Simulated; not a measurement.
# Metal on semiconductor: SiC/AlN/TiC, part 5 of 5

Is SiC/AlN/TiC a contact for electrons or for holes? The semiconductor is SiC zinc blende(111), undoped, with its far face capped by hydrogen, and the metal is TiC rock salt(111), with AlN wurtzite(0001) between them (whole bilayers). After relaxation the nearest pair at the metal is C–N at 2.32 Å, along the normal. The common net has a side of 3.097 Å, which strains the semiconductor by +0.0 %, the layer between by -1.1 % and the metal by +1.1 %, against typed lattice constants near PBE's. The first steps treat the bulk crystals alone.

PBE DFT, plane waves, PAW files (the session's first sound run).

So far, channels of the lower lead: step 5 (T(E) from the semiconductor into the metal, atomic planes …) 0.00926.

## 6. The contact's transmission, atomic planes in the barrier 12, gap between the electrodes 16.87 Å

Level of this step: PBE DFT, plane waves, PAW files; ballistic transmission by layer matching between semi-infinite leads.

System of this step: SiC/AlN/TiC. The cell holds 53 atoms: 20 C, 10 Si, 6 N, 6 Al, 10 Ti and 1 H. Cell: a = 3.097 Å, b = 3.097 Å, c = 92.860 Å, α = 90.0°, β = 90.0°, γ = 120.0°. Regions: left electrode, 20 atoms (10 C and 10 Si); barrier, 12 atoms (6 N and 6 Al); right electrode, 20 atoms (10 C and 10 Ti). Vacuum lies along c.

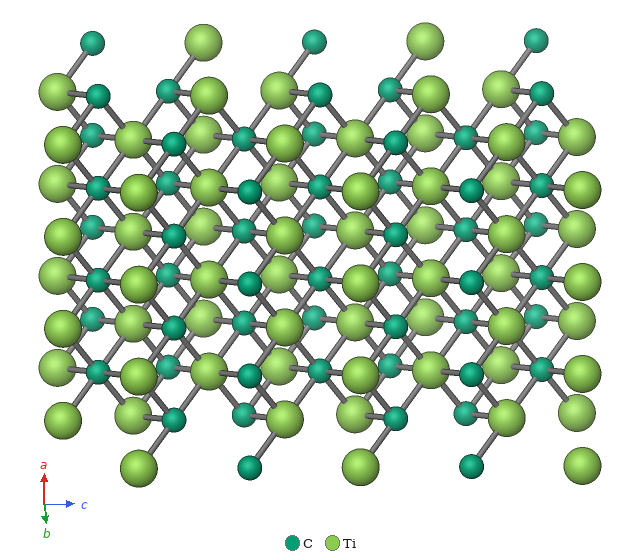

The cell of this step (carbon teal, silicon orange, nitrogen purple, aluminium red, titanium green, hydrogen grey). Drawn is a stretch of 17 Å of the 65 Å that the atoms span along c, seen along the normal of the ac plane, with neighbouring cells across it. Bonds to atoms that aren't drawn are left out.

A thicker layer between them.

Contents of input.yaml:

```yaml
crystal:
  lattice:
    - [3.097, 0.0, 0.0]
    - [-1.5485, 2.6820806755, 0.0]
    - [0.0, 0.0, 92.8598903303]
  atoms:
    - { symbol: C, position: [0.66666667, 0.33333333, 0.1626105733] }
    - { symbol: Si, position: [0.0, 0.0, 0.1694177032] }
    - { symbol: C, position: [0.0, 0.0, 0.1898416245] }
    - { symbol: Si, position: [0.33333333, 0.66666667, 0.1966487544] }
    - { symbol: C, position: [0.33333333, 0.66666667, 0.2170726757] }
    - { symbol: Si, position: [0.66666667, 0.33333333, 0.2238798056] }
    - { symbol: C, position: [0.66666667, 0.33333333, 0.244303727] }
    - { symbol: Si, position: [0.0, 0.0, 0.2511108568] }
    - { symbol: C, position: [0.0, 0.0, 0.2715347782] }
    - { symbol: Si, position: [0.33333333, 0.66666667, 0.2783419081] }
    - { symbol: C, position: [0.33333333, 0.66666667, 0.2987658294] }
    - { symbol: Si, position: [0.66666667, 0.33333333, 0.3055729593] }
    - { symbol: C, position: [0.66666667, 0.33333333, 0.3259968806] }
    - { symbol: Si, position: [0.0, 0.0, 0.3328040105] }
    - { symbol: C, position: [0.0, 0.0, 0.3532279319] }
    - { symbol: Si, position: [0.33333333, 0.66666667, 0.3600350618] }
    - { symbol: C, position: [0.33333333, 0.66666667, 0.3804589831] }
    - { symbol: Si, position: [0.66666667, 0.33333333, 0.387266113] }
    - { symbol: C, position: [0.66666667, 0.33333333, 0.4078549486] }
    - { symbol: Si, position: [0.0, 0.0, 0.414218821] }
    - { symbol: "N", position: [0.0, 0.0, 0.4336710515] }
    - { symbol: Al, position: [0.33333333, 0.66666667, 0.4411108493] }
    - { symbol: "N", position: [0.33333333, 0.66666667, 0.4611017714] }
    - { symbol: Al, position: [0.0, 0.0, 0.4685751071] }
    - { symbol: "N", position: [0.0, 0.0, 0.4885746293] }
    - { symbol: Al, position: [0.33333333, 0.66666667, 0.4960267454] }
    - { symbol: "N", position: [0.33333333, 0.66666667, 0.5159922699] }
    - { symbol: Al, position: [0.0, 0.0, 0.5234656055] }
    - { symbol: "N", position: [0.0, 0.0, 0.5434651277] }
    - { symbol: Al, position: [0.33333333, 0.66666667, 0.5509172438] }
    - { symbol: "N", position: [0.33333333, 0.66666667, 0.5708827683] }
    - { symbol: Al, position: [0.0, 0.0, 0.5798715612] }
    - { symbol: C, position: [0.33333333, 0.66666667, 0.5959087025] }
    - { symbol: Ti, position: [0.66666667, 0.33333333, 0.6075978294] }
    - { symbol: C, position: [0.0, 0.0, 0.6216684846] }
    - { symbol: Ti, position: [0.33333333, 0.66666667, 0.6350547638] }
    - { symbol: C, position: [0.66666667, 0.33333333, 0.6484410429] }
    - { symbol: Ti, position: [0.0, 0.0, 0.6618273221] }
    - { symbol: C, position: [0.33333333, 0.66666667, 0.6752136012] }
    - { symbol: Ti, position: [0.66666667, 0.33333333, 0.6885998804] }
    - { symbol: C, position: [0.0, 0.0, 0.7019861595] }
    - { symbol: Ti, position: [0.33333333, 0.66666667, 0.7153724387] }
    - { symbol: C, position: [0.66666667, 0.33333333, 0.7287587178] }
    - { symbol: Ti, position: [0.0, 0.0, 0.7421449969] }
    - { symbol: C, position: [0.33333333, 0.66666667, 0.7555312761] }
    - { symbol: Ti, position: [0.66666667, 0.33333333, 0.7689175552] }
    - { symbol: C, position: [0.0, 0.0, 0.7823038344] }
    - { symbol: Ti, position: [0.33333333, 0.66666667, 0.7956901135] }
    - { symbol: C, position: [0.66666667, 0.33333333, 0.8090763927] }
    - { symbol: Ti, position: [0.0, 0.0, 0.8224626718] }
    - { symbol: C, position: [0.33333333, 0.66666667, 0.8358489509] }
    - { symbol: Ti, position: [0.66666667, 0.33333333, 0.8492352301] }
    - { symbol: H, position: [0.66666667, 0.33333333, 0.1507647699] }
kpoints:
  mp_grid: { grid: [12, 12, 1] }
scf:
  occupations: { method: fermi_dirac, width: 0.1 }
  max_iter: 150
hamiltonian:
  xc: pbe
efield:
  axis: 3
  dipole_correction: true
output:
  transmission:
    kmesh: [18, 18]
    e_range: [-2.5, 2.5]
    de: 0.05
    leads: [[8, 10], [42, 44]]
  dos: { projected: true, e_range: [-6, 5], de: 0.05 }
  write_potential: true
  write_density: true
  volumetric_format: npy
```

Launch:

```bash
$ dft run input.yaml --threads 4 --pin off --max-ram 12288MiB --backend cpu --events-out ev --progress --plain --runs-dir out
```

Numbers of over 12 decimals in the logs are rounded to 6 here.

What it wrote:

```text
[...]
Crystal: 53 atoms, lattice volume = 771.332 Å³
Basis set: ecut = 420 eV, 15023 PW (Γ)
Bands: 198, of which v1, the nominal top of the filled ones, is band 145 counted from 1 (144 counted from 0)
Symmetry: 6 space group operations
[...]
k-points: 19 of 144 (time reversal used)
[...]
SCF iter   1: F=—  HF=-41951.101020 eV  |F-HF|=—  |Δ(HF+E_count)|=         —  Δρ=8.03e-3  dr2=5.67e1  ethr=1.77e-3  p=-0.047 e·Å  D=-1.10e-2 V/Å  ΔV_dip=1.02 eV  dr2_dipole=3.26e1  V_vac-E_F(+/−)=4.34/3.32 eV  ⟨swp⟩=8.9  Hψ=19389  notcnv=0  defer=226
[...]
SCF iter  37: F=—  HF=-41950.733185 eV  |F-HF|=—  |Δ(HF+E_count)|=   4.06e-3  Δρ=5.12e-4  dr2=2.86e-1  ethr=3.46e-7  p=-0.066 e·Å  D=-1.55e-2 V/Å  ΔV_dip=1.44 eV  dr2_dipole=2.30e-1  V_vac-E_F(+/−)=4.52/3.08 eV  ⟨swp⟩=21.9  Hψ=31492  notcnv=0
[...]
iteration 37: the SCF's residuals had fallen too slowly under its mixing. It goes on by minimising its free energy, and can end on another state than longer mixing would; under `scf.algorithm: density_mixing` no SCF does so, but by `scf.convergence.dm_fallback`
SCF iter  38: F=—  HF=-42224.978941 eV  |F-HF|=—  |Δ(HF+E_count)|=    2.74e2  Δρ=3.76e-1  dr2=4.92e5  ethr=3.46e-7  p=0.583 e·Å  D=1.37e-1 V/Å  ΔV_dip=-12.70 eV  dr2_dipole=6.62e5  V_vac-E_F(+/−)=-1.69/11.01 eV  ⟨swp⟩=33.8  Hψ=71581  notcnv=0
[...]
SCF iter  47: F=-41950.725808 eV  HF=-41950.725808 eV  |F-HF|=2.80e-9  |Δ(HF+E_count)|=  4.58e-10  Δρ=1.62e-7  dr2=1.64e-9  ethr=1.00e-12  p=-0.076 e·Å  D=-1.78e-2 V/Å  ΔV_dip=1.66 eV  dr2_dipole=2.45e-10  V_vac-E_F(+/−)=4.53/2.87 eV  ⟨swp⟩=1.0  Hψ=10216  notcnv=0
SCF 1 converged in 47 iterations: F = -41950.725808 eV  dr2 = 1.64e-9
[...]
transmission: 246 of 2442 steps passed
transmission: 490 of 2442 steps passed
[...]
transmission: 2442 of 2442 steps passed
[...]
SCF converged after 47 iterations
Free energy (F): -41950.725808 eV
[...]
Internal energy: -41950.401634 eV  (E = F + TS)
E sigma→0 (E₀):  -41950.563721 eV
Entropy (-TS):   -0.324175 eV (-6.117 meV/atom)
Fermi energy:    7.351142 eV
Dipole field:    D = -0.017853 V/Å  (p = -0.076103 e·Å, saw-weighted, corrected)
Work function:   Φ+ = 4.5307 eV   Φ− = 2.8728 eV
[...]
--- Band table (eV; the first three rows and the last of 19) ---
  k-point 0: bands = [... 141 lower, 7.6648, 7.9636, 7.9963, 7.9963, 8.3259, 8.3259, 8.4461, 8.4461, ... 49 higher]
  k-point 1: bands = [... 141 lower, 7.4100, 7.4418, 7.7174, 7.8232, 7.9660, 8.1420, 8.1680, 8.3870, ... 49 higher]
  k-point 2: bands = [... 141 lower, 6.9693, 7.0806, 7.2450, 7.3471, 7.5841, 7.8857, 8.1492, 8.3927, ... 49 higher]
  k-point 18: bands = [... 141 lower, 5.2370, 5.4737, 7.2901, 7.3833, 7.6709, 9.1752, 9.2618, 9.2980, ... 49 higher]
--- Transmission ---
  basis      : 73 plane waves across, 66 finite elements along
  points     : 37, standing for a mesh of 18 x 18
[...]
channels       : 9.259259e-3 a spin
[...]
slowest decay  : 0.0967 /Å at (0.4444, 0.0000)
[...]
channels       : 3.981481e-1 a spin
[...]
slowest decay  : 0.0054 /Å at (0.1667, 0.0000)
  junction   : crystal 0 to crystal 1, 26.48 to 66.34 Å
    transmission   : 0.000000e0 a spin
[...]
```

Wall time 22 min (4 threads of Intel Xeon Platinum 8559C (Emerald Rapids), shared host); peak memory 7.7 GiB; 87 min of CPU time.

Numbers from this step:

* free energy: -41950.7258 eV
* Fermi energy: 7.351 eV
* potential step in the lower lead: 44.5 meV
* potential step in the upper lead: 10.3 meV
* work function, upper face: 4.531 eV
* work function, lower face: 2.873 eV
* dipole moment: -0.07610 e·Å
* dipole field: -0.01785 V/Å

One spin. The transmission, zone mean by energy, zero at the Fermi level:

```csv
energy (eV),"transmission, zone mean"
-2.500,2.9e-4
-2.000,4.2e-5
-1.500,3.2e-6
-1.000,0
-0.500,0
0.000,0
0.500,3.4e-5
1.000,7.7e-5
1.500,3.8e-4
1.900,0.0129
2.000,0.00289
2.100,0.00755
2.400,0.00319
2.500,0.00237
```

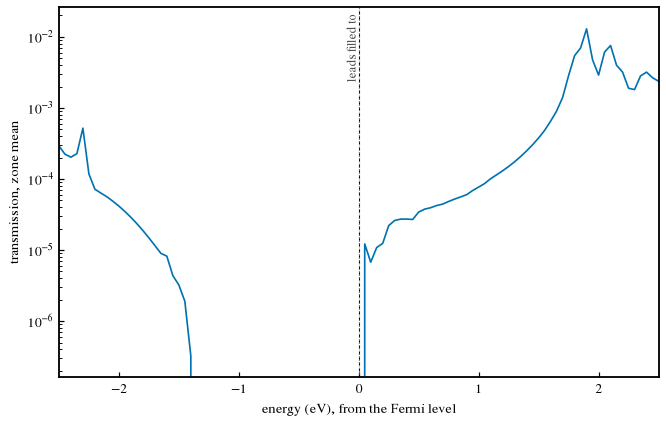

Transmission, zone mean, plotted against energy.

One spin. Open channels, zone mean against energy, zero at the Fermi level:

```csv
energy (eV),lower lead,upper lead
-2.5000,1.17,1.73
-2.2500,0.824,2.14
-2.0000,0.583,1.90
-1.7500,0.306,1.69
-1.5000,0.157,1.44
-1.2500,0,1.30
-1.0000,0,1.06
-0.7500,0,0.815
-0.5000,0,0.630
-0.2500,0,0.389
0.0000,0.00926,0.398
0.2500,0.0648,0.407
0.5000,0.120,0.593
0.7500,0.176,0.827
1.0000,0.213,0.910
1.2500,0.306,1.11
1.5000,0.343,1.23
1.7500,0.472,1.30
2.0000,0.602,1.38
2.2500,0.639,1.65
2.5000,0.806,1.78
```

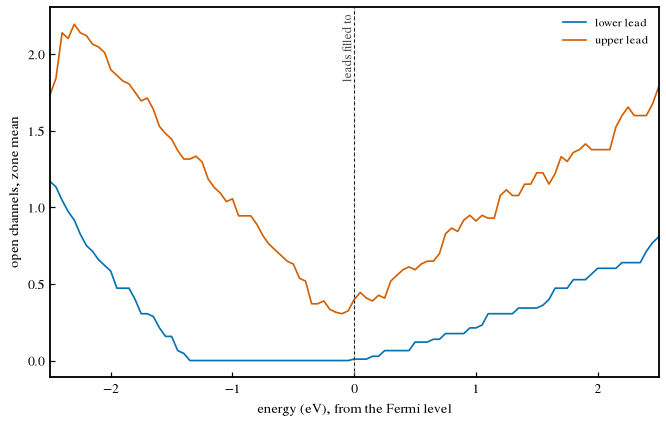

Open channels, zone mean against energy.

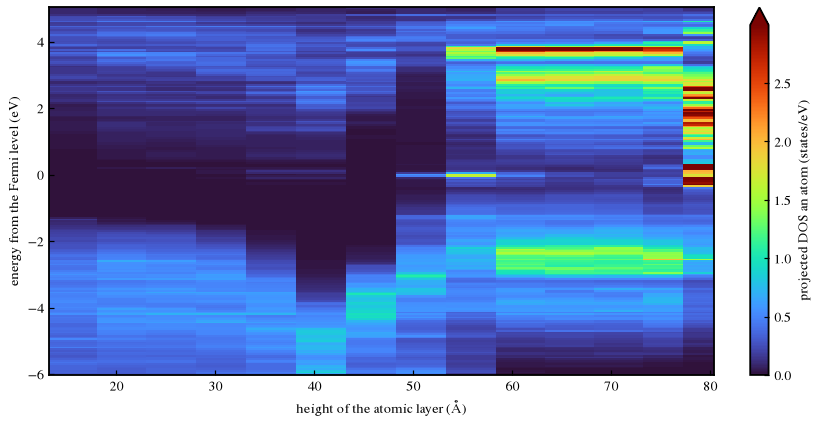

Projected DOS an atom over height of the atomic layer and energy from the Fermi level. Layers: H C Si C Si C Si C Si C Si C Si C Si C Si C Si C Si N Al N Al N Al N Al N Al N Al C Ti C Ti C Ti C Ti C Ti C Ti C Ti C Ti C Ti C Ti; projections on atoms miss part of the total, and the computed bands can run out at the top of the range; a column is the mean of 4 neighbouring layers, the last of those left over.

The semiconductor's channels close between -1.40 and +0.00 eV. In the worse lead the potential repeats within 44 meV, which the program flags as too much for a lead, so a field runs through the lead, as a polar stacking gives, or the lead is short.

## 7. What came out

- valence edge of the semiconductor lead against the Fermi level, 8 planes: -1.40 eV
- conduction edge of the semiconductor lead against the Fermi level, 8 planes: +0.00 eV
- valence edge of the semiconductor lead against the Fermi level, 12 planes: -1.40 eV
- conduction edge of the semiconductor lead against the Fermi level, 12 planes: +0.00 eV

**Reading.** The metal's Fermi level lies at the conduction edge of the semiconductor (edges at -1.40 and +0.00 eV), so no Schottky barrier is left for electrons in the semiconductor, and the layer between limits the current. The edges are read from the typed mesh and energy grid, to 0.05 eV at best; the semiconductor's potential still steps by 45 meV a period, so they depend on where the lead is cut. Adding 4 atomic planes to the layer under the metal moves the conduction edge by +0.00 eV, about one grid step or less. The semiconductor is undoped and only a few nanometres thick, with its far face capped by hydrogen. A semilocal functional narrows gaps, and the two barriers add up to the gap, so their sum is too small. No spin-orbit coupling, phonons, disorder or image charges enter; the interfaces are ordered, one cell wide and lattice-matched by strain. Semilocal gaps are too small, which can bring a band edge of the barrier nearer to the Fermi level than it is.

[Logs are printed without paths, hosts, clocks, repeated set-up lines and the standing remarks that a program may print on its own settings, such as how far it seeks lower states.]

[Hosts, paths, dates, database ids (printed as entryN), source tags and the programs' standing remarks are cut or masked in the printed files.]
